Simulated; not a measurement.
# Hf2NOS MXene monolayer in a perpendicular field

Aim: how the Hf2NOS MXene monolayer screens a field along its normal, and what the field does to its bands. A positive field points along +c.

Calculated with an electronic-structure code; plane-wave DFT, PBE-D3(BJ), built-in PAW.

## 1. The structure

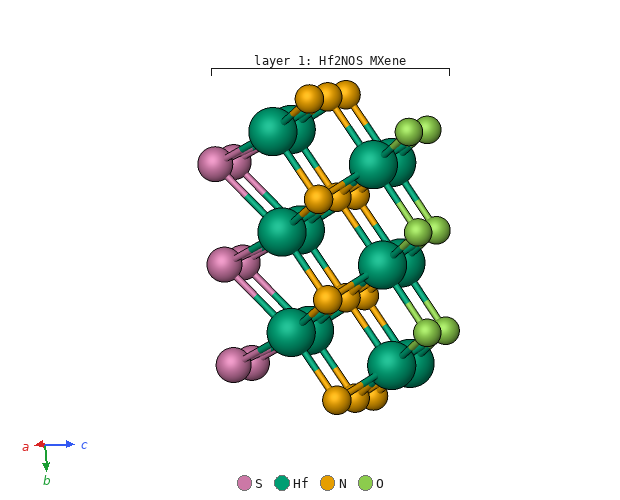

The starting structure, seen from the side, with the c axis across the page (sulfur pink, hafnium teal, nitrogen orange, oxygen green). 2×3×1 cells are drawn. Some periodic images of atoms are drawn too.

The cell holds 5 atoms: 1 S, 2 Hf, 1 N and 1 O. Cell: a = 3.217 Å, b = 3.217 Å, c = 42.237 Å, α = 90.0°, β = 90.0°, γ = 120.0°. Vacuum lies along c.

Structure file:

```cif
data_structure
_symmetry_space_group_name_H-M 'P 1'
_symmetry_Int_Tables_number 1
_cell_length_a 3.2175
_cell_length_b 3.2175
_cell_length_c 42.2365
_cell_angle_alpha 90.000
_cell_angle_beta 90.000
_cell_angle_gamma 120.000
_cell_volume 378.67
loop_
_atom_site_label
_atom_site_type_symbol
_atom_site_fract_x
_atom_site_fract_y
_atom_site_fract_z
_atom_site_occupancy
S1 S 0.33333 0.66667 0.43327 1
Hf2 Hf 0.66667 0.33333 0.47719 1
N3 N 0.00000 0.00000 0.50724 1
Hf4 Hf 0.33333 0.66667 0.53730 1
O5 O 0.66667 0.33333 0.56673 1
```

## 2. Relaxing the slab

The starting cell is a guess, so the in-plane lattice and the atoms are relaxed first, with the slab cut off from its images along the normal.

Contents of input.yaml:

```yaml
crystal:
  lattice:
    - [3.2175, 0.0, 0.0]
    - [-1.60875, 2.7864367367, 0.0]
    - [0.0, 0.0, 42.2365260438]
  atoms:
    - { symbol: S, position: [0.3333333333, 0.6666666667, 0.4332742703] }
    - { symbol: Hf, position: [0.6666666667, 0.3333333333, 0.4771861427], spin: 1.0 }
    - { symbol: "N", position: [0.0, 0.0, 0.5072440073] }
    - { symbol: Hf, position: [0.3333333333, 0.6666666667, 0.5373018718], spin: 1.0 }
    - { symbol: O, position: [0.6666666667, 0.3333333333, 0.5667257297] }
  periodic: [true, true, false]
magnetization:
  spin_polarized: true
kpoints:
  mp_grid: { grid: [12, 12, 1] }
hamiltonian:
  xc: pbe
  dispersion: d3bj
scf:
  occupations: { method: fermi_dirac, width: 0.05 }
  convergence: { dr2_threshold: 1.0e-09 }
relax:
  f_tol: 0.004
  max_steps: 90
  cell: {}
output:
  write_potential: true
  write_density: true
  volumetric_format: npy
```

Launch:

```
dft run input.yaml --threads 2 --pin off --max-ram 3072MiB --backend cpu --events-out ev --progress --plain --runs-dir out
```

Numbers of over 12 decimals in the logs are rounded to 6 here.

The log of the run:

```text
Warning: relax.cell: scf.convergence.dr2_threshold = 1e-9 eV is looser than the 2.04498185763e-10 eV advised for a relaxation that steers and ends on the stress (1e-10 eV for each atom of the cell: 5, times the square of relax.cell.stress_2d_tol = 0.05 N/m over 15.6 Å (the atoms' height at the walk's start and 5 Å past either face), 3.198e-2 GPa, over a crystal's default 0.05). What an SCF threshold leaves in a stress goes as its square root, and in the free energy as the threshold itself, and one threshold admits the most on a small cell: [figures from the program's tests cut] Set scf.convergence.dr2_threshold to 2.04498185763e-10 eV or tighter. [rest of the remark cut]
Engine: dft, x86_64-unknown-linux-gnu
Pseudopotentials: kind: paw
Pseudopotential: S, paw, valence charge 6, recommended cutoff 420 eV (normal), S.paw
Pseudopotential: Hf, paw, valence charge 26, recommended cutoff 420 eV (normal), Hf.paw
Pseudopotential: N, paw, valence charge 5, recommended cutoff 420 eV (normal), N.paw
Pseudopotential: O, paw, valence charge 6, recommended cutoff 420 eV (normal), O.paw
Functional definition: PBE
  parameter kappa = 0.804
  parameter beta = 0.066725
  exchange = pbe_x(kappa = kappa, mu = beta*pi^2/3)
  correlation = pbe_c(beta = beta)
Crystal: 5 atoms, lattice volume = 378.666 Å³
Basis set: ecut = 420 eV, 7521 PW (Γ), exchange–correlation on 48×48×576 points (8 copies of the dense FFT grid, shifted against one another)
Bands: 43, of which v1, the nominal top of the filled ones, is band 35 counted from 1 (34 counted from 0)
Symmetry: 6 space group operations
Space group: P3m1 (ITA 156), of the structure as read, at distance tolerance 7.2e-5 Å
Magnetic group: BNS 156.49 (UNI 1279), of the structure as read, at distance tolerance 7.2e-5 Å
k-points: 19 of 144 (time reversal used)
Non-local potential: S, projectors of the file, l = 0: 2, l = 1: 2, l = 2: 2
Non-local potential: Hf, projectors of the file, l = 0: 3, l = 1: 2, l = 2: 2, l = 3: 3
Non-local potential: N, projectors of the file, l = 0: 2, l = 1: 2, l = 2: 1
Non-local potential: O, projectors of the file, l = 0: 2, l = 1: 2, l = 2: 1
PAW form: soft (Blöchl's): semilocal exchange-correlation on the pseudo side does not see the compensation charge
PAW one-centre angular grid: S, 110 points (default); XC on 64 Gauss nodes
PAW one-centre angular grid: Hf, 590 points (default); XC on 64 Gauss nodes
PAW one-centre angular grid: N, 110 points (default); XC on 64 Gauss nodes
PAW one-centre angular grid: O, 110 points (default); XC on 64 Gauss nodes
Initial density: superposition of atomic densities (neutral atoms: chi_scale 0, normalization atom)
Starting moments: Σ|m| = 2 μB on 2 of 5 sites
Initial wavefunctions: pseudopotential atomic-orbital guess
Functional: x = pbe(κ = 0.804, μ = 0.219515), c = pbe(β = 0.066725)
SCF iter   1: F=—  HF=-33307.649922 eV  |F-HF|=—  |Δ(HF+E_count)|=         —  Δρ=2.91e-2 (↑2.91e-2 ↓2.81e-2)  dr2=1.54e1  dr2_m=1.47e-1  M=0.511 μB ∫|m|=0.663 μB  β_m=0.30  ethr=3.10e-3  ⟨swp⟩=15.0  Hψ=11003  notcnv=0  defer=5
Mixer restart at iter 1: flushing history
preconditioner: auto → LDOS  [metal: Δε(μ)=0.060 eV  Ē_g=16.973 eV  σ=0.050 eV  W_gap=0.28  n_scr=26 (ndim 8)  ℏωp=15.4 eV  f_vac=0.788  D(μ)=1.18/eV (n_scr^D=10)]
spin=Collinear: LDOS preconditioning applied to the charge; magnetization (m = ρ↑ − ρ↓) channel mixes plain (no charge-response kernel on spin).
SCF iter   2: F=—  HF=-33304.298844 eV  |F-HF|=—  |Δ(HF+E_count)|=    3.35e0  Δρ=1.16e-2 (↑1.16e-2 ↓9.69e-3)  dr2=1.97e0  dr2_m=8.18e-2  M=0.410 μB ∫|m|=0.576 μB  β_m=0.37  ethr=3.10e-3  ⟨swp⟩=4.2  Hψ=4285  notcnv=0  defer=105
SCF iter   3: F=—  HF=-33303.992798 eV  |F-HF|=—  |Δ(HF+E_count)|=   3.06e-1  Δρ=6.30e-3 (↑6.30e-3 ↓4.98e-3)  dr2=4.50e-1  dr2_m=3.08e-2  M=0.297 μB ∫|m|=0.440 μB  β_m=0.57  ethr=2.86e-3  ⟨swp⟩=3.0  Hψ=3059  notcnv=0  defer=92
SCF iter   4: F=—  HF=-33304.074567 eV  |F-HF|=—  |Δ(HF+E_count)|=   8.18e-2  Δρ=2.07e-3 (↑1.81e-3 ↓2.07e-3)  dr2=4.92e-2  dr2_m=3.79e-3  M=0.148 μB ∫|m|=0.222 μB  β_m=0.65  ethr=6.53e-4  ⟨swp⟩=3.2  Hψ=3381  notcnv=0  defer=92
SCF iter   5: F=—  HF=-33304.091211 eV  |F-HF|=—  |Δ(HF+E_count)|=         —  Δρ=9.05e-4 (↑9.05e-4 ↓5.59e-4)  dr2=1.80e-3  dr2_m=1.57e-3  M=0.046 μB ∫|m|=0.086 μB  β_m=0.65  ethr=7.13e-5  ⟨swp⟩=3.5  Hψ=3920  notcnv=0  defer=92
SCF iter   6: F=—  HF=-33304.092579 eV  |F-HF|=—  |Δ(HF+E_count)|=   1.37e-3  Δρ=3.69e-4 (↑3.50e-4 ↓3.69e-4)  dr2=2.68e-4  dr2_m=4.09e-4  M=0.024 μB ∫|m|=0.047 μB  β_m=0.73  ethr=2.62e-6  ⟨swp⟩=3.8  Hψ=4383  notcnv=0  defer=88
SCF iter   7: F=—  HF=-33304.093157 eV  |F-HF|=—  |Δ(HF+E_count)|=   5.78e-4  Δρ=2.07e-4 (↑2.07e-4 ↓1.87e-4)  dr2=1.02e-4  dr2_m=1.07e-4  M=0.013 μB ∫|m|=0.024 μB  β_m=0.67  ethr=3.88e-7  ⟨swp⟩=3.5  Hψ=4183  notcnv=0  defer=88
SCF iter   8: F=—  HF=-33304.093220 eV  |F-HF|=—  |Δ(HF+E_count)|=   6.32e-5  Δρ=6.09e-5 (↑6.09e-5 ↓4.74e-5)  dr2=1.04e-5  dr2_m=8.65e-6  M=0.003 μB ∫|m|=0.007 μB  β_m=0.75  ethr=1.48e-7  ⟨swp⟩=3.3  Hψ=3968  notcnv=0  defer=88
SCF iter   9: F=—  HF=-33304.093238 eV  |F-HF|=—  |Δ(HF+E_count)|=   1.76e-5  Δρ=2.11e-5 (↑9.36e-6 ↓2.11e-5)  dr2=1.70e-6  dr2_m=4.61e-7  M=0.000 μB ∫|m|=0.001 μB  β_m=0.70  ethr=1.51e-8  ⟨swp⟩=3.3  Hψ=3906  notcnv=0  defer=88
SCF iter  10: F=—  HF=-33304.093237 eV  |F-HF|=—  |Δ(HF+E_count)|=   1.31e-7  Δρ=9.25e-6 (↑6.94e-6 ↓9.25e-6)  dr2=3.75e-7  dr2_m=1.48e-7  M=0.000 μB ∫|m|=0.001 μB  β_m=0.72  ethr=2.47e-9  ⟨swp⟩=3.1  Hψ=3755  notcnv=0  defer=88
SCF iter  11: F=—  HF=-33304.093238 eV  |F-HF|=—  |Δ(HF+E_count)|=   6.33e-7  Δρ=3.26e-6 (↑3.26e-6 ↓2.10e-6)  dr2=8.21e-8  dr2_m=1.51e-8  M=0.000 μB ∫|m|=0.000 μB  β_m=0.69  ethr=5.44e-10  ⟨swp⟩=3.4  Hψ=3885  notcnv=0  defer=88
SCF iter  12: F=—  HF=-33304.093238 eV  |F-HF|=—  |Δ(HF+E_count)|=   5.42e-8  Δρ=1.36e-6 (↑6.61e-7 ↓1.36e-6)  dr2=6.57e-9  dr2_m=2.36e-9  M=0.000 μB ∫|m|=0.000 μB  β_m=0.63  ethr=1.19e-10  ⟨swp⟩=3.4  Hψ=3846  notcnv=0  defer=88
SCF iter  13: F=—  HF=-33304.093238 eV  |F-HF|=—  |Δ(HF+E_count)|=   1.43e-8  Δρ=4.43e-7 (↑4.43e-7 ↓3.58e-7)  dr2=2.81e-10  dr2_m=4.88e-10  M=0.000 μB ∫|m|=0.000 μB  β_m=0.76  ethr=9.52e-12  ⟨swp⟩=3.4  Hψ=4087  notcnv=0  defer=88
SCF iter  14: F=-33304.093238 eV  HF=-33304.093238 eV  |F-HF|=1.97e-9  |Δ(HF+E_count)|=   6.89e-9  Δρ=1.52e-7 (↑1.21e-7 ↓1.52e-7)  dr2=2.89e-11  dr2_m=5.69e-11  M=0.000 μB ∫|m|=0.000 μB  ethr=1.00e-12  ⟨swp⟩=9.6  Hψ=14919  notcnv=0
[...]
preconditioner: auto → LDOS  [metal: Δε(μ)=0.047 eV  Ē_g=17.499 eV  σ=0.050 eV  W_gap=0.23  n_scr=26 (ndim 8)  ℏωp=15.0 eV  f_vac=0.804  D(μ)=2.19/eV (n_scr^D=12)]
spin=Collinear: LDOS preconditioning applied to the charge; magnetization (m = ρ↑ − ρ↓) channel mixes plain (no charge-response kernel on spin).
SCF iter   2: F=—  HF=-33304.997830 eV  |F-HF|=—  |Δ(HF+E_count)|=   6.27e-5  Δρ=1.68e-6 (↑1.67e-6 ↓1.68e-6)  dr2=3.41e-8  dr2_m=2.68e-12  M=0.000 μB ∫|m|=0.000 μB  β_m=0.35  ethr=5.27e-11  ⟨swp⟩=6.7  Hψ=7673  notcnv=0
SCF iter   3: F=—  HF=-33304.997825 eV  |F-HF|=—  |Δ(HF+E_count)|=   4.92e-6  Δρ=1.48e-6 (↑1.48e-6 ↓1.48e-6)  dr2=6.59e-9  dr2_m=3.01e-12  M=0.000 μB ∫|m|=0.000 μB  β_m=0.68  ethr=4.95e-11  ⟨swp⟩=3.3  Hψ=3036  notcnv=0
SCF iter   4: F=—  HF=-33304.997848 eV  |F-HF|=—  |Δ(HF+E_count)|=   2.29e-5  Δρ=4.06e-7 (↑4.06e-7 ↓4.04e-7)  dr2=1.04e-9  dr2_m=3.83e-13  M=0.000 μB ∫|m|=0.000 μB  β_m=0.57  ethr=9.56e-12  ⟨swp⟩=4.3  Hψ=4143  notcnv=0
iter 5 met the thresholds in force, and the SCF goes on: an eigenvalue changes by 0.64 meV, over its tolerance of 0.06 meV (output.eigenvalues, Limitations)
SCF iter   5: F=-33304.997852 eV  HF=-33304.997851 eV  |F-HF|=9.05e-7  |Δ(HF+E_count)|=   3.23e-6  Δρ=1.98e-7 (↑1.98e-7 ↓1.96e-7)  dr2=6.65e-10  dr2_m=1.05e-13  M=0.000 μB ∫|m|=0.000 μB  β_m=0.64  ethr=1.45e-12  ⟨swp⟩=23.1  Hψ=17972  notcnv=0
iter 6 met the thresholds in force, and the SCF goes on: an eigenvalue changes by 1.51 meV, over its tolerance of 0.05 meV (output.eigenvalues, Limitations)
SCF iter   6: F=-33304.997852 eV  HF=-33304.997852 eV  |F-HF|=8.61e-8  |Δ(HF+E_count)|=   8.20e-7  Δρ=7.16e-8 (↑7.16e-8 ↓7.03e-8)  dr2=1.40e-10  dr2_m=2.49e-14  M=0.000 μB ∫|m|=0.000 μB  β_m=1.00  ethr=1.00e-12  ⟨swp⟩=10.5  Hψ=12414  notcnv=0
Mixer restart at iter 6: flushing history
SCF iter   7: F=-33304.997852 eV  HF=-33304.997852 eV  |F-HF|=8.64e-9  |Δ(HF+E_count)|=   8.71e-8  Δρ=1.99e-7 (↑1.98e-7 ↓1.99e-7)  dr2=8.87e-9  dr2_m=3.15e-15  M=0.000 μB ∫|m|=0.000 μB  β_m=1.00  ethr=1.00e-12  ⟨swp⟩=3.0  Hψ=2429  notcnv=0  κ⁻¹=1.0e0(r=1)
SCF iter   8: F=-33304.997852 eV  HF=-33304.997852 eV  |F-HF|=1.11e-9  |Δ(HF+E_count)|=  6.18e-10  Δρ=1.07e-7 (↑1.07e-7 ↓1.07e-7)  dr2=1.11e-9  dr2_m=2.65e-15  M=0.000 μB ∫|m|=0.000 μB  β_m=1.00  ethr=1.00e-12  ⟨swp⟩=3.0  Hψ=2374  notcnv=0  κ⁻¹=1.9e-2(r=2)
SCF iter   9: F=-33304.997852 eV  HF=-33304.997852 eV  |F-HF|=3.13e-10  |Δ(HF+E_count)|=  1.38e-10  Δρ=2.74e-8 (↑2.66e-8 ↓2.74e-8)  dr2=5.14e-11  dr2_m=1.93e-15  M=0.000 μB ∫|m|=0.000 μB  ethr=1.00e-12  ⟨swp⟩=12.3  Hψ=12452  notcnv=0
the starting moments were not kept: the SCF closed with an absolute magnetisation of 1.3e-7 μB, where they sum to 2 μB in size (2 sites). That is at most 0.1 of that sum. Measured as dr2_m measures the in/out step, that magnetisation stands 1.4e-15 eV from none, at or under the dr2_threshold of 1.0e-9 eV: it is no larger than a step whose dr2_m would equal this threshold.
SCF 11 converged in 9 iterations: F = -33304.997852 eV  dr2 = 5.14e-11
relax step  11: F+E_penalty+E_count = -33304.99785210 eV  Δ(F+E_penalty+E_count) = -1.730e-4 eV  max|allowed force component| = 1.284e-4 eV/Å  Δτ_max = 0.0000 Å  P = +0.001 N/m  Ω = 395.743 Å³  fix = [c, alpha, beta]  reactions: c +0.000 N/m  stress off target by 1.17e-3 N/m on what of the cell is left free  SCF on the basis re-selected at this cell (its energy is not comparable with the rows above)  (9 SCF iters)
basis re-selected at this cell: Δ(F+E_penalty+E_count) = -1.730e-4 eV, ΔP = +0.001 N/m vs the last step (what re-selecting the basis moved, of the pressure what is left beyond the Pulay correction that the steps carried, after the strain that the cell walked since its last selection, with what the two solves' SCF thresholds leave and, on support functions, any second-order correction that the steps lacked; it is no m [...]
WARN: The output density's exchange-correlation potential varies sharply where the density is thin. Do not read a vacuum level from v_tot or v_xc, or from such a field of the output density. On a cell that repeats whose density bears no net charge and no dipole along the vacuum's axis use v_es (v_loc + v_h of the components); under efield.dipole_correction with no amplitude use v_es + v_field, which holds any externa [...]
SCF converged after 9 iterations
an eigenvalue changed by more than its tolerance at an iteration that met the thresholds in force, so the SCF went on 2 times, its first undamped step at iteration 6: the last check found none over its tolerance
Magnetization: 0.0000 μB (34.5000 up, 34.5000 down)
Absolute magnetization: 0.0000 μB (∫|ρ↑−ρ↓|, with the PAW one-centre terms)
Spin contamination: 0.0000 ħ² per cell (⟨S²⟩ above its minimum at these occupations)
Per-site moments (μB) at R_I (Å): [(3.2414197375868617e-9, 1.021537), (1.8417064267892526e-8, 0.961135), (-1.6456617124821376e-8, 0.944314), (1.1827744962825436e-8, 0.876395), (8.524175797918247e-9, 0.876395)]
Free energy (F): -33304.997852 eV
Harris-Foulkes:  -33304.997852 eV  (|F-HF|=3.13e-10)
Internal energy: -33304.981631 eV  (E = F + TS)
E sigma→0 (E₀):  -33304.989741 eV
Entropy (-TS):   -0.016222 eV (-3.244 meV/atom)
Fermi energy:    -4.893342 eV
--- Per-component energies (eV) ---
  E_band       = -1501.755061
  E_kinetic    = 1259.138190
  E_local      = -409987.886436  (includes V_loc(G=0)·N_el)
  E_nonlocal   = -2365.352128
  E_hartree    = 203798.095472
  E_xc         = -832.467200
  E_vxc        = -792.396331  (∫ρ·V_xc dr)
  E_paw        = -14740.002047  (= ΣΔE_a)
  E_vpaw       = 2788.547095  (= ΣTr[D̂ρ^β])
  E_aug_tail   = 0.002542  (compensation charges beyond the density's cutoff)
  E_ewald      = 189564.696139
  E_disp       = -1.206162  (pairwise vdW)
  E_smearing   = -0.016222  (= −TS)
  E_closure    = 0.000000  (closes the sum)
  Σ components = -33304.997852   (vs F -33304.997852, Δ=0.00e0)
--- Forces (eV/Å), atoms counted from 1 ---
  atom   1  S      0.00000000    -0.00000000     0.00005705
  atom   2  Hf     0.00000000    -0.00000000     0.00000272
  atom   3  N      0.00000000     0.00000000     0.00002193
  atom   4  Hf     0.00000000     0.00000000    -0.00012801
  atom   5  O      0.00000000     0.00000000     0.00004836
  max |Σ_I F_I| component: 2.05e-6 eV/Å
--- 2D stress c σ (N/m, compression-positive) ---
        0.001172      -0.000000      -0.000000
       -0.000000       0.001172      -0.000000
       -0.000000      -0.000000       0.000000
  P = ½ c Tr σ = 0.0012 N/m
--- Band table (eV; the first three rows and the last of 38) ---
  k-point 0 ↑: bands = [... 31 lower, -7.7701, -6.0131, -6.0131, -4.2353, -4.2028, -4.2028, -3.0896, -2.3186, ... 4 higher]
  k-point 1 ↑: bands = [... 31 lower, -7.7376, -6.4263, -6.1735, -4.4628, -3.9351, -3.9057, -2.9233, -2.3697, ... 4 higher]
  k-point 2 ↑: bands = [... 31 lower, -8.2039, -6.9585, -6.4286, -4.9165, -3.4802, -3.4152, -2.7089, -2.1936, ... 4 higher]
  k-point 18 ↓: bands = [... 31 lower, -9.3656, -8.4431, -7.9440, -3.6607, -3.3816, -2.7248, -1.7449, -1.5104, ... 4 higher]
  the weakly bound empty levels are not read free of the cell's end (no_gap_told)
--- Relaxed structure (9 steps of the walk, 7 accepted, 2 SCFs on fresh bases) ---
  F+E_penalty+E_count = -33304.99785210 eV   max|allowed force component| = 1.284e-4 eV/Å   (the final SCF, on the basis selected at the relaxed cell)
  cell:  # Å, volume = 395.7430 Å³
    - [3.289252, 0.0, 0]
    - [-1.644626, 2.848576, 0]
    - [0, 0, 42.2365260438]
  atoms:
    - { symbol: S, position: [0.333333, 0.666667, 0.438444] }
    - { symbol: Hf, position: [0.666667, 0.333333, 0.476077] }
    - { symbol: N, position: [1.5482184059704887e-18, 0, 0.508041] }
    - { symbol: Hf, position: [0.333333, 0.666667, 0.538308] }
    - { symbol: O, position: [0.666667, 0.333333, 0.560862] }
```

Run time: 15 min. Hardware: 2 threads of Intel Xeon at 2.50GHz (Skylake/Cascade Lake), shared host; peak memory 0.98 GiB.

Relaxation path:

```tsv
step	energy less that of the first step (eV)	largest force component (eV/Å)	volume (Å³)
1	0.0000	4.0069	378.67
2	-0.7738	1.7315	383.60
3	-0.7342	1.3413	409.16
4	-0.8929	0.2566	395.24
5	-0.8951	0.0877	395.59
6	-0.8956	0.0023	395.32
7*	-0.9046	0.0029	395.32
8	-0.9044	0.0053	395.78
9	-0.9044	0.0256	395.74
10	-0.9044	0.0001	395.74
11*	-0.9046	0.0001	395.74
```

Relaxation steps marked * repeat the geometry before them on a plane-wave basis chosen anew for their cell, so energy and pressure can jump there. Relaxation steps 3, 9 were tried and not accepted.

The run keeps the 6 symmetry operations that it works with, so distortions that break them were not tested.

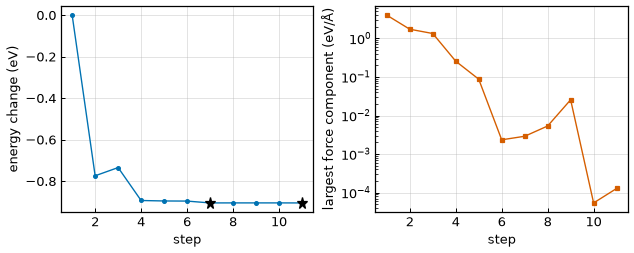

Energy and largest force along the relaxation. Stars mark steps on a basis chosen anew.

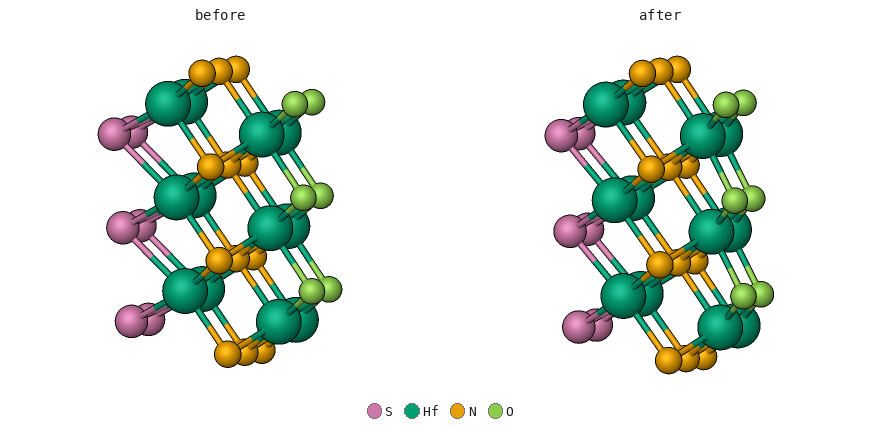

The structure before and after the relaxation, drawn at the same scale.

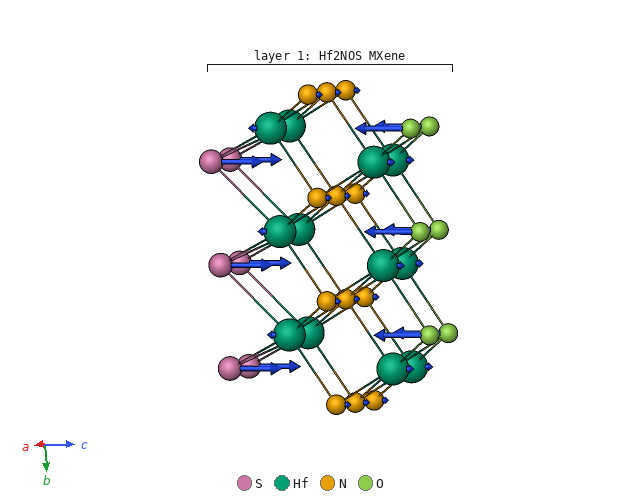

Displacements in the relaxation, exaggerated, measured against the changing cell; the longest in the cell stands for 0.25 Å. 2×3×1 cells are drawn. Some periodic images of atoms are drawn too.

```tsv
cell as run	before	after	change
a (Å)	3.217	3.289	+2.2 %
b (Å)	3.217	3.289	+2.2 %
```

The atoms that moved most (Å, along periodic axes as changes of fractional coordinates times the final cell, across vacuum about the mean position):

```tsv
atom	dx	dy	dz	length
O5	0.000	0.000	-0.248	0.248
S1	0.000	0.000	0.218	0.218
Hf2	0.000	0.000	-0.047	0.047
Hf4	0.000	0.000	0.042	0.042
N3	0.000	0.000	0.034	0.034
```

The relaxed structure:

```cif
data_structure
_symmetry_space_group_name_H-M 'P 1'
_symmetry_Int_Tables_number 1
_cell_length_a 3.2893
_cell_length_b 3.2893
_cell_length_c 42.2365
_cell_angle_alpha 90.000
_cell_angle_beta 90.000
_cell_angle_gamma 120.000
_cell_volume 395.74
loop_
_atom_site_label
_atom_site_type_symbol
_atom_site_fract_x
_atom_site_fract_y
_atom_site_fract_z
_atom_site_occupancy
S1 S 0.33333 0.66667 0.43844 1
Hf2 Hf 0.66667 0.33333 0.47608 1
N3 N 0.00000 0.00000 0.50804 1
Hf4 Hf 0.33333 0.66667 0.53831 1
O5 O 0.66667 0.33333 0.56086 1
```

Numbers from this step:

```yaml
energy_at_zero_smearing: -33304.9897 eV
```

The lattice constant a goes from 3.217 to 3.289 Å.

(Continued in part 2 of 2.)

[Logs are printed without paths, hosts, clocks, repeated set-up lines and the standing remarks that a program may print on its own settings, such as how far it seeks lower states.]

[Hosts, paths, dates, database ids (printed as entryN), source tags and the programs' standing remarks are cut or masked in the printed files.]

[Maps of the electrostatic potential energy from the program leave out the sawtooth potential of an applied field or a dipole correction, so their vacuum need not be flat; planar profiles and work functions include it.]
